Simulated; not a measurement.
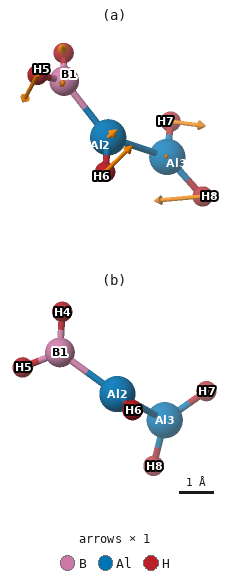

The structure of Al2BH5 before (top) and after (bottom) a relaxation, at one scale. The orange arrows give the displacements, at their true length.

The picture is a ball-and-stick view, seen from a free direction.

Theory: RKS PBE0-D4/def2-TZVP.

Input file:
```yaml
crystal:
  periodic: [false, false, false]
  atoms:
    - {symbol: B, position_ang: [-0.647340, 1.232350, -1.557260]}
    - {symbol: Al, position_ang: [0.512300, 0.623920, 0.093810]}
    - {symbol: Al, position_ang: [0.295370, -1.558710, 1.424910]}
    - {symbol: H, position_ang: [-1.515680, 0.579680, -2.019550]}
    - {symbol: H, position_ang: [-0.485140, 2.263810, -2.107710]}
    - {symbol: H, position_ang: [1.658340, 1.609810, 0.588430]}
    - {symbol: H, position_ang: [-0.834540, -2.545330, 0.902550]}
    - {symbol: H, position_ang: [1.016680, -2.205530, 2.674830]}
basis:
  gaussian: {orbitals: def2-TZVP}
hamiltonian: {xc: pbe0, dispersion: d4}
relax: {f_tol: 0.005, max_steps: 200}
```

Launched with:
```bash
dft run in.yaml --threads 2 --pin off --events-out ev --progress --plain --max-ram 4352MiB
```

> Describe what moved and what it gained.

H8 moves most after the best rigid fit: 1.59 Å. By element the largest moves are H 1.59 Å, Al 0.40 Å, B 0.24 Å. Some distances before and after: Al2–Al3 2.566 → 2.595 Å, B1–H4 1.181 → 1.201 Å, Al3–H8 1.581 → 1.596 Å, Al2–H6 1.591 → 1.600 Å. Bond angles that change, for instance: Al2–Al3–H8 136.0° → 121.9°, Al2–Al3–H7 114.7° → 121.8°, H7–Al3–H8 109.3° → 116.3°. Among other motions, groups turn about B1–Al2 by about 90°, Al2–Al3 by about 90°. The energy falls by 0.442 eV in 21 accepted moves (23 points after the start). Largest force component: 0.56 eV/Å at the start, 0.0046 eV/Å at the end. The line search rejected the trial steps at points 11, 18 of the run, counted from 0.

Time and hardware: the PBE0-D4/def2-TZVP relaxation behind this (8 atoms in its input) took 42 s of wall time on 2 threads of Intel Xeon Platinum 8488C. The host was shared with other jobs. The program was a development build.
